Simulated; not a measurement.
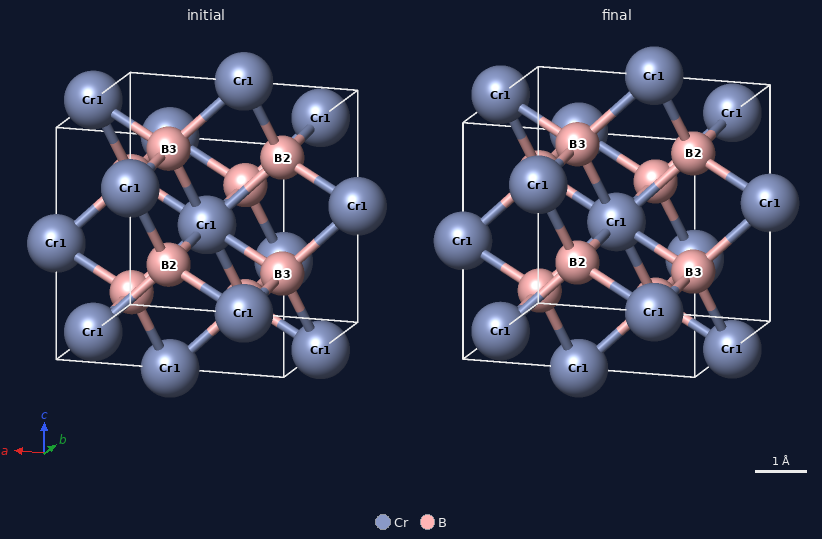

The structure of solid CrB2 (a generated structure, set up in Fm-3m) (coarse preliminary run) before (left) and after (right) a relaxation, at one scale.

Style: ball-and-stick. Shown: the conventional cell (4 times the calculation's cell), from a free direction. Lengths and directions refer to the drawn axes.

All numbers below come from DFT PBE, scalar-relativistic, plane waves, PAW.

Input file:
```yaml
crystal:
  lattice:
    - [0.0, 2.36831006, 2.36831006]
    - [2.36831006, 0.0, 2.36831006]
    - [2.36831006, 2.36831006, 0.0]
  atoms:
    - { symbol: Cr, position: [0.5, 0.5, 0.5], spin: 3.0 }
    - { symbol: B, position: [0.25, 0.25, 0.25] }
    - { symbol: B, position: [0.75, 0.75, 0.75] }
basis:
  ecutwfc: 420
kpoints:
  mp_grid: { grid: [6, 6, 6] }
hamiltonian:
  xc: pbe
scf:
  occupations: { method: gaussian, width: 0.1 }
  lower_state_search: "off"
output:
  forces: true
  stress: true
  eigenvalues: true
  populations: true
magnetization:
  spin_polarized: true
relax:
  adjacent_minimum: "off"
  f_tol: 0.04
  max_steps: 70
  cell: { stress_tol: 0.4 }
```

Launched with:
```bash
dft run input.yaml --threads 1 --pin off --max-ram 2560MiB --backend cpu --events-out ev --progress --plain --runs-dir out
```

Question: Summarise the run.

Answer: The energy falls by 61.2 meV per cell of the calculation in 2 accepted moves (3 points after the start). All forces vanish by symmetry, so only the cell relaxes. The pressure goes from 12.66 to 0.35 GPa. At 1 point the geometry stayed and the basis and grid were re-selected for the new cell (energy shift of 2.8 meV per cell of the calculation at most each time). The atoms keep their places relative to the cell (all moves are under 0.005 Å). The volume changes by +5.9 %, with a = b = c 4.737 → 4.827 Å (+1.9 %). Near-neighbour distances that change, for instance: Cr1–B2 2.051 → 2.090 Å. The space group stays Fm-3m (No. 225). Cost: 5.3 s on 1 thread of Intel(R) Xeon(R) Processor @ 2.70GHz, with other jobs on the host, peak memory 0.32 GiB.
